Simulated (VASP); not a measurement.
## NaH₈ClO₄: molecular dynamics (part 1 of 4)

The run: molecular dynamics of NaH₈ClO₄ (disordered cell, 14 atoms in the cell). Method and program: Kohn-Sham DFT of a periodic cell, PBE, VASP PAW PBE potentials, recommended, no spin polarisation (VASP 6.6.1).

It belongs to a series of runs on one base structure; here: dynamics from the start.

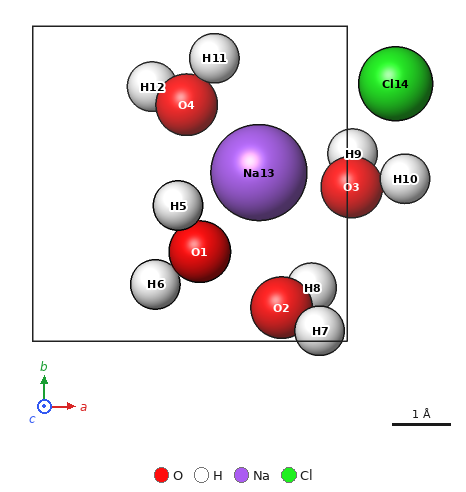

The starting structure (spheres-only view of the cell of the calculation, along the c axis; atoms are numbered from 1 in the order of the input).

## INCAR
```
SYSTEM = NaH8ClO4
ALGO = Fast ; EDIFF = 1E-5
ENCUT = 520 ; GGA = PE
IBRION = 0 ; ISIF = 2
ISMEAR = -1 ; ISYM = 0
LANGEVIN_GAMMA = 20 20 20 20 ; LASPH = .TRUE.
LCHARG = .FALSE. ; LREAL = .FALSE.
LWAVE = .FALSE. ; MDALGO = 3
NELM = 60 ; NELMIN = 4
NSW = 40 ; POTIM = 0.75
PREC = Accurate ; RANDOM_SEED = 27162 0 0
SIGMA = 0.05 ; TEBEG = 250.0
TEEND = 250.0
```

## KPOINTS
```
k-points
0
G
  1 1 1
  0 0 0
```

## POSCAR
```
NaH8ClO4
1.0
    5.4737040000      0.0000000000      0.0000000000
    0.0000000000      5.4737040000      0.0000000000
    0.0000000000      0.0000000000      5.4737040000
O H Na Cl
4 8 1 1
Direct
    0.5313028100      0.2840629700      0.0478511100
    0.7912045700      0.1062078300      0.5758321400
    1.0143493700      0.4895520000      0.3482725300
    0.4895833800      0.7509782700      0.3603219100
    0.4620751000      0.4306365900      0.1309135200
    0.3899498900      0.1799325600      0.0132751900
    0.9118381200      0.0327063200      0.6885412700
    0.8864575400      0.1696090100      0.4374762600
    1.0167070300      0.5956123900      0.2015751300
    1.1831728500      0.5156956800      0.4141527200
    0.5775798500      0.8986341500      0.4140388600
    0.3796690400      0.8086505800      0.2290233500
    0.7191185400      0.5354559300      0.6719982600
    0.1536293000      0.8176846300      0.9114525500
```

Hardware: 1 thread of Intel Xeon (Granite Rapids), 64 GiB of memory available, shared host.

Launched with:
```bash
cat potpaw_PBE.64/O/POTCAR potpaw_PBE.64/H/POTCAR potpaw_PBE.64/Na_pv/POTCAR potpaw_PBE.64/Cl/POTCAR > POTCAR
mpirun -np 1 vasp_gam > vasp.out
```

## OSZICAR
```
N       E                     dE             d eps       ncg     rms          rms(c)
DAV:   1     0.483312781684E+03    0.48331E+03   -0.25166E+04    62   0.144E+03
DAV:   2    -0.144398388013E+02   -0.49775E+03   -0.48047E+03    77   0.380E+02
DAV:   3    -0.692679612929E+02   -0.54828E+02   -0.54498E+02    69   0.136E+02
DAV:   4    -0.709219838594E+02   -0.16540E+01   -0.16428E+01    76   0.275E+01
DAV:   5    -0.709659604490E+02   -0.43977E-01   -0.43841E-01    76   0.443E+00    0.152E+01
RMM:   6    -0.646425790828E+02    0.63234E+01   -0.21003E+01    62   0.211E+01    0.566E+00
RMM:   7    -0.646746499898E+02   -0.32071E-01   -0.34314E+00    67   0.839E+00    0.404E+00
RMM:   8    -0.646557181164E+02    0.18932E-01   -0.51989E-01    74   0.543E+00    0.939E-01
RMM:   9    -0.646384507651E+02    0.17267E-01   -0.16630E-01    84   0.227E+00    0.478E-01
RMM:  10    -0.646412977328E+02   -0.28470E-02   -0.73954E-02    68   0.140E+00    0.351E-01
RMM:  11    -0.646394994346E+02    0.17983E-02   -0.76760E-03    65   0.586E-01    0.119E-01
RMM:  12    -0.646396812943E+02   -0.18186E-03   -0.43531E-03    72   0.407E-01    0.680E-02
RMM:  13    -0.646395821437E+02    0.99151E-04   -0.33229E-04    74   0.161E-01    0.276E-02
RMM:  14    -0.646395836363E+02   -0.14927E-05   -0.28977E-04    65   0.877E-02    0.135E-02
RMM:  15    -0.646395801535E+02    0.34828E-05   -0.35416E-05    61   0.405E-02
      1 T=   239. E= -.64207845E+02 F= -.64639580E+02 E0= -.64639580E+02  EK= 0.43173E+00 SP= 0.00E+00 SK= 0.00E+00
       N       E                     dE             d eps       ncg     rms          rms(c)
DAV:   1    -0.646126142123E+02    0.26969E-01   -0.11855E+00    76   0.687E+00    0.339E-01
RMM:   2    -0.646143561278E+02   -0.17419E-02   -0.28199E-02    62   0.107E+00    0.193E-01
RMM:   3    -0.646143929577E+02   -0.36830E-04   -0.36520E-03    75   0.426E-01    0.963E-02
RMM:   4    -0.646144344710E+02   -0.41513E-04   -0.69417E-04    83   0.192E-01    0.383E-02
RMM:   5    -0.646144515447E+02   -0.17074E-04   -0.14298E-04    68   0.849E-02    0.101E-02
RMM:   6    -0.646144536493E+02   -0.21045E-05   -0.35633E-05    49   0.407E-02
      2 T=   225. E= -.64206877E+02 F= -.64614454E+02 E0= -.64614454E+02  EK= 0.40758E+00 SP= 0.00E+00 SK= 0.00E+00
       N       E                     dE             d eps       ncg     rms          rms(c)
DAV:   1    -0.645818434783E+02    0.32608E-01   -0.92195E-02    69   0.254E+00    0.134E-01
RMM:   2    -0.645828418320E+02   -0.99835E-03   -0.11577E-02    62   0.672E-01    0.794E-02
RMM:   3    -0.645828619912E+02   -0.20159E-04   -0.90107E-04    76   0.213E-01    0.573E-02
RMM:   4    -0.645828498463E+02    0.12145E-04   -0.28326E-04    68   0.111E-01    0.194E-02
RMM:   5    -0.645828498126E+02    0.33650E-07   -0.52050E-05    61   0.544E-02
      3 T=   203. E= -.64214873E+02 F= -.64582850E+02 E0= -.64582850E+02  EK= 0.36798E+00 SP= 0.00E+00 SK= 0.00E+00
       N       E                     dE             d eps       ncg     rms          rms(c)
DAV:   1    -0.645639518288E+02    0.18898E-01   -0.88281E-02    69   0.240E+00    0.109E-01
RMM:   2    -0.645648847988E+02   -0.93297E-03   -0.10291E-02    62   0.628E-01    0.692E-02
RMM:   3    -0.645649281761E+02   -0.43377E-04   -0.83205E-04    76   0.208E-01    0.487E-02
RMM:   4    -0.645649316599E+02   -0.34837E-05   -0.23104E-04    79   0.101E-01    0.182E-02
RMM:   5    -0.645649319441E+02   -0.28422E-06   -0.24486E-05    43   0.381E-02
      4 T=   190. E= -.64220613E+02 F= -.64564932E+02 E0= -.64564932E+02  EK= 0.34432E+00 SP= 0.00E+00 SK= 0.00E+00
       N       E                     dE             d eps       ncg     rms          rms(c)
DAV:   1    -0.645590246997E+02    0.59070E-02   -0.70346E-02    69   0.201E+00    0.117E-01
RMM:   2    -0.645595864912E+02   -0.56179E-03   -0.72642E-03    62   0.521E-01    0.545E-02
RMM:   3    -0.645596424886E+02   -0.55997E-04   -0.75953E-04    86   0.196E-01    0.342E-02
RMM:   4    -0.645596423895E+02    0.99160E-07   -0.99119E-05    62   0.715E-02
      5 T=   182. E= -.64229807E+02 F= -.64559642E+02 E0= -.64559642E+02  EK= 0.32984E+00 SP= 0.00E+00 SK= 0.00E+00
       N       E                     dE             d eps       ncg     rms          rms(c)
DAV:   1    -0.645631789598E+02   -0.35365E-02   -0.64328E-02    76   0.206E+00    0.963E-02
RMM:   2    -0.645638793591E+02   -0.70040E-03   -0.75085E-03    62   0.533E-01    0.548E-02
RMM:   3    -0.645639071513E+02   -0.27792E-04   -0.55599E-04    76   0.180E-01    0.384E-02
RMM:   4    -0.645639067984E+02    0.35290E-06   -0.16928E-04    80   0.891E-02    0.142E-02
RMM:   5    -0.645639073296E+02   -0.53118E-06   -0.18758E-05    47   0.344E-02
      6 T=   172. E= -.64253480E+02 F= -.64563907E+02 E0= -.64563907E+02  EK= 0.31043E+00 SP= 0.00E+00 SK= 0.00E+00
       N       E                     dE             d eps       ncg     rms          rms(c)
DAV:   1    -0.645752716626E+02   -0.11365E-01   -0.96358E-02    76   0.242E+00    0.148E-01
RMM:   2    -0.645759332227E+02   -0.66156E-03   -0.92048E-03    62   0.586E-01    0.882E-02
RMM:   3    -0.645759316545E+02    0.15682E-05   -0.89217E-04    74   0.211E-01    0.485E-02
RMM:   4    -0.645759298092E+02    0.18453E-05   -0.16850E-04    79   0.928E-02    0.207E-02
RMM:   5    -0.645759303027E+02   -0.49355E-06   -0.29986E-05    48   0.411E-02
      7 T=   170. E= -.64268482E+02 F= -.64575930E+02 E0= -.64575930E+02  EK= 0.30745E+00 SP= 0.00E+00 SK= 0.00E+00
       N       E                     dE             d eps       ncg     rms          rms(c)
DAV:   1    -0.645791345362E+02   -0.32047E-02   -0.58570E-02    76   0.225E+00    0.115E-01
RMM:   2    -0.645803942634E+02   -0.12597E-02   -0.13341E-02    62   0.678E-01    0.692E-02
RMM:   3    -0.645804484270E+02   -0.54164E-04   -0.97580E-04    77   0.222E-01    0.614E-02
RMM:   4    -0.645804318569E+02    0.16570E-04   -0.27652E-04    77   0.112E-01    0.248E-02
RMM:   5    -0.645804356484E+02   -0.37915E-05   -0.47119E-05    55   0.456E-02
      8 T=   170. E= -.64272362E+02 F= -.64580436E+02 E0= -.64580436E+02  EK= 0.30807E+00 SP= 0.00E+00 SK= 0.00E+00
       N       E                     dE             d eps       ncg     rms          rms(c)
DAV:   1    -0.645565050650E+02    0.23927E-01   -0.48596E-02    76   0.209E+00    0.883E-02
RMM:   2    -0.645573644643E+02   -0.85940E-03   -0.92933E-03    62   0.590E-01    0.545E-02
RMM:   3    -0.645574108193E+02   -0.46355E-04   -0.69241E-04    76   0.195E-01    0.476E-02
RMM:   4    -0.645573950140E+02    0.15805E-04   -0.16555E-04    72   0.910E-02    0.204E-02
RMM:   5    -0.645574011392E+02   -0.61253E-05   -0.64271E-05    75   0.495E-02
      9 T=   159. E= -.64270180E+02 F= -.64557401E+02 E0= -.64557401E+02  EK= 0.28722E+00 SP= 0.00E+00 SK= 0.00E+00
       N       E                     dE             d eps       ncg     rms          rms(c)
DAV:   1    -0.645253848877E+02    0.32010E-01   -0.62465E-02    76   0.204E+00    0.866E-02
RMM:   2    -0.645261787978E+02   -0.79391E-03   -0.84847E-03    62   0.541E-01    0.521E-02
RMM:   3    -0.645262058344E+02   -0.27037E-04   -0.59048E-04    76   0.180E-01    0.452E-02
RMM:   4    -0.645261848612E+02    0.20973E-04   -0.15990E-04    70   0.878E-02    0.166E-02
RMM:   5    -0.645261893092E+02   -0.44481E-05   -0.50886E-05    68   0.461E-02
     10 T=   133. E= -.64285814E+02 F= -.64526189E+02 E0= -.64526189E+02  EK= 0.24037E+00 SP= 0.00E+00 SK= 0.00E+00
       N       E                     dE             d eps       ncg     rms          rms(c)
DAV:   1    -0.645257424982E+02    0.44236E-03   -0.80458E-02    76   0.202E+00    0.106E-01
RMM:   2    -0.645262713337E+02   -0.52884E-03   -0.63584E-03    62   0.468E-01    0.571E-02
RMM:   3    -0.645263014292E+02   -0.30096E-04   -0.49695E-04    78   0.165E-01    0.377E-02
RMM:   4    -0.645263037705E+02   -0.23412E-05   -0.11907E-04    71   0.789E-02    0.120E-02
RMM:   5    -0.645263051351E+02   -0.13646E-05   -0.19853E-05    45   0.327E-02
     11 T=   132. E= -.64286919E+02 F= -.64526305E+02 E0= -.64526305E+02  EK= 0.23939E+00 SP= 0.00E+00 SK= 0.00E+00
       N       E                     dE             d eps       ncg     rms          rms(c)
DAV:   1    -0.645495741311E+02   -0.23270E-01   -0.52720E-02    76   0.191E+00    0.105E-01
RMM:   2    -0.645501364203E+02   -0.56229E-03   -0.62448E-03    62   0.489E-01    0.482E-02
RMM:   3    -0.645501752483E+02   -0.38828E-04   -0.47934E-04    73   0.166E-01    0.320E-02
RMM:   4    -0.645501805831E+02   -0.53349E-05   -0.97831E-05    72   0.738E-02
     12 T=   152. E= -.64275630E+02 F= -.64550181E+02 E0= -.64550181E+02  EK= 0.27455E+00 SP= 0.00E+00 SK= 0.00E+00
       N       E                     dE             d eps       ncg     rms          rms(c)
DAV:   1    -0.645749624955E+02   -0.24787E-01   -0.91407E-02    69   0.239E+00    0.986E-02
RMM:   2    -0.645761039422E+02   -0.11414E-02   -0.12050E-02    62   0.637E-01    0.606E-02
RMM:   3    -0.645761638149E+02   -0.59873E-04   -0.93286E-04    75   0.217E-01    0.499E-02
RMM:   4    -0.645761570670E+02    0.67479E-05   -0.16937E-04    79   0.944E-02    0.222E-02
RMM:   5    -0.645761588376E+02   -0.17706E-05   -0.36425E-05    51   0.435E-02
     13 T=   161. E= -.64283913E+02 F= -.64576159E+02 E0= -.64576159E+02  EK= 0.29225E+00 SP= 0.00E+00 SK= 0.00E+00
       N       E                     dE             d eps       ncg     rms          rms(c)
DAV:   1    -0.645743327900E+02    0.18243E-02   -0.40129E-02    76   0.202E+00    0.787E-02
RMM:   2    -0.645750078933E+02   -0.67510E-03   -0.72043E-03    62   0.521E-01    0.359E-02
RMM:   3    -0.645750463740E+02   -0.38481E-04   -0.47566E-04    67   0.166E-01    0.272E-02
RMM:   4    -0.645750493134E+02   -0.29395E-05   -0.92470E-05    74   0.716E-02
     14 T=   158. E= -.64288759E+02 F= -.64575049E+02 E0= -.64575049E+02  EK= 0.28629E+00 SP= 0.00E+00 SK= 0.00E+00
       N       E                     dE             d eps       ncg     rms          rms(c)
DAV:   1    -0.645532357534E+02    0.21811E-01   -0.28408E-02    76   0.181E+00    0.769E-02
RMM:   2    -0.645537727699E+02   -0.53702E-03   -0.57220E-03    62   0.475E-01    0.374E-02
RMM:   3    -0.645538000019E+02   -0.27232E-04   -0.38795E-04    74   0.152E-01    0.302E-02
RMM:   4    -0.645538034055E+02   -0.34035E-05   -0.78920E-05    72   0.670E-02
     15 T=   143. E= -.64294201E+02 F= -.64553803E+02 E0= -.64553803E+02  EK= 0.25960E+00 SP= 0.00E+00 SK= 0.00E+00
       N       E                     dE             d eps       ncg     rms          rms(c)
DAV:   1    -0.645289810195E+02    0.24819E-01   -0.75434E-02    62   0.228E+00    0.911E-02
RMM:   2    -0.645297689807E+02   -0.78796E-03   -0.83523E-03    62   0.564E-01    0.503E-02
RMM:   3    -0.645297982242E+02   -0.29243E-04   -0.58097E-04    74   0.191E-01    0.384E-02
RMM:   4    -0.645297928779E+02    0.53462E-05   -0.15961E-04    73   0.938E-02    0.134E-02
RMM:   5    -0.645297946759E+02   -0.17980E-05   -0.30861E-05    58   0.419E-02
     16 T=   121. E= -.64311153E+02 F= -.64529795E+02 E0= -.64529795E+02  EK= 0.21864E+00 SP= 0.00E+00 SK= 0.00E+00
       N       E                     dE             d eps       ncg     rms          rms(c)
DAV:   1    -0.645176879947E+02    0.12105E-01   -0.55873E-02    76   0.188E+00    0.747E-02
RMM:   2    -0.645181870788E+02   -0.49908E-03   -0.54385E-03    62   0.456E-01    0.413E-02
RMM:   3    -0.645181992778E+02   -0.12199E-04   -0.36159E-04    72   0.151E-01    0.298E-02
RMM:   4    -0.645181979474E+02    0.13304E-05   -0.12471E-04    81   0.767E-02    0.105E-02
RMM:   5    -0.645181983280E+02   -0.38060E-06   -0.13858E-05    43   0.274E-02
     17 T=   115. E= -.64310306E+02 F= -.64518198E+02 E0= -.64518198E+02  EK= 0.20789E+00 SP= 0.00E+00 SK= 0.00E+00
       N       E                     dE             d eps       ncg     rms          rms(c)
DAV:   1    -0.645294087847E+02   -0.11211E-01   -0.53833E-02    76   0.194E+00    0.859E-02
RMM:   2    -0.645300248209E+02   -0.61604E-03   -0.65421E-03    62   0.511E-01    0.485E-02
RMM:   3    -0.645300593511E+02   -0.34530E-04   -0.49090E-04    77   0.176E-01    0.342E-02
RMM:   4    -0.645300680285E+02   -0.86774E-05   -0.13881E-04    75   0.821E-02    0.140E-02
RMM:   5    -0.645300691500E+02   -0.11215E-05   -0.18123E-05    48   0.315E-02
     18 T=   134. E= -.64288081E+02 F= -.64530069E+02 E0= -.64530069E+02  EK= 0.24199E+00 SP= 0.00E+00 SK= 0.00E+00
       N       E                     dE             d eps       ncg     rms          rms(c)
DAV:   1    -0.645481960572E+02   -0.18128E-01   -0.69305E-02    76   0.219E+00    0.958E-02
RMM:   2    -0.645489710383E+02   -0.77498E-03   -0.80997E-03    62   0.558E-01    0.512E-02
RMM:   3    -0.645490111270E+02   -0.40089E-04   -0.57834E-04    76   0.184E-01    0.397E-02
RMM:   4    -0.645490128534E+02   -0.17263E-05   -0.14443E-04    68   0.854E-02    0.140E-02
RMM:   5    -0.645490136798E+02   -0.82646E-06   -0.24312E-05    52   0.381E-02
     19 T=   145. E= -.64285772E+02 F= -.64549014E+02 E0= -.64549014E+02  EK= 0.26324E+00 SP= 0.00E+00 SK= 0.00E+00
       N       E                     dE             d eps       ncg     rms          rms(c)
DAV:   1    -0.645565207348E+02   -0.75079E-02   -0.44509E-02    76   0.196E+00    0.775E-02
RMM:   2    -0.645574157831E+02   -0.89505E-03   -0.92085E-03    62   0.573E-01    0.552E-02
RMM:   3    -0.645574568239E+02   -0.41041E-04   -0.68250E-04    76   0.189E-01    0.465E-02
RMM:   4    -0.645574506985E+02    0.61254E-05   -0.15213E-04    76   0.890E-02    0.184E-02
RMM:   5    -0.645574529018E+02   -0.22033E-05   -0.31947E-05    53   0.409E-02
     20 T=   154. E= -.64278686E+02 F= -.64557453E+02 E0= -.64557453E+02  EK= 0.27877E+00 SP= 0.00E+00 SK= 0.00E+00
       N       E                     dE             d eps       ncg     rms          rms(c)
DAV:   1    -0.645482999687E+02    0.91507E-02   -0.62209E-02    76   0.217E+00    0.103E-01
RMM:   2    -0.645492839793E+02   -0.98401E-03   -0.10366E-02    62   0.615E-01    0.717E-02
RMM:   3    -0.645493082870E+02   -0.24308E-04   -0.72114E-04    73   0.204E-01    0.522E-02
RMM:   4    -0.645493090714E+02   -0.78444E-06   -0.25803E-04    78   0.110E-01    0.196E-02
RMM:   5    -0.645493115561E+02   -0.24846E-05   -0.36206E-05    60   0.459E-02
     21 T=   162. E= -.64256255E+02 F= -.64549312E+02 E0= -.64549312E+02  EK= 0.29306E+00 SP= 0.00E+00 SK= 0.00E+00
       N       E                     dE             d eps       ncg     rms          rms(c)
DAV:   1    -0.645442500575E+02    0.50590E-02   -0.12923E-01    69   0.268E+00    0.138E-01
RMM:   2    -0.645452810154E+02   -0.10310E-02   -0.11493E-02    62   0.654E-01    0.845E-02
RMM:   3    -0.645452850571E+02   -0.40417E-05   -0.77071E-04    77   0.221E-01    0.615E-02
RMM:   4    -0.645452723092E+02    0.12748E-04   -0.35686E-04    69   0.127E-01    0.190E-02
RMM:   5    -0.645452731858E+02   -0.87651E-06   -0.49054E-05    65   0.555E-02
     22 T=   175. E= -.64228482E+02 F= -.64545273E+02 E0= -.64545273E+02  EK= 0.31679E+00 SP= 0.00E+00 SK= 0.00E+00
       N       E                     dE             d eps       ncg     rms          rms(c)
DAV:   1    -0.645563568839E+02   -0.11085E-01   -0.66558E-02    76   0.221E+00    0.110E-01
RMM:   2    -0.645572679227E+02   -0.91104E-03   -0.10162E-02    62   0.612E-01    0.695E-02
RMM:   3    -0.645572958747E+02   -0.27952E-04   -0.69838E-04    76   0.203E-01    0.520E-02
RMM:   4    -0.645572881438E+02    0.77309E-05   -0.25464E-04    67   0.111E-01    0.167E-02
RMM:   5    -0.645572918014E+02   -0.36576E-05   -0.57546E-05    67   0.569E-02
     23 T=   196. E= -.64202396E+02 F= -.64557292E+02 E0= -.64557292E+02  EK= 0.35490E+00 SP= 0.00E+00 SK= 0.00E+00
       N       E                     dE             d eps       ncg     rms          rms(c)
```

Timing: the PBE dynamics run behind this (14 atoms in its input) took 2.3 min (wall time) on one MPI rank of Intel Xeon 6975P-C (Granite Rapids). The machine was shared with other jobs.
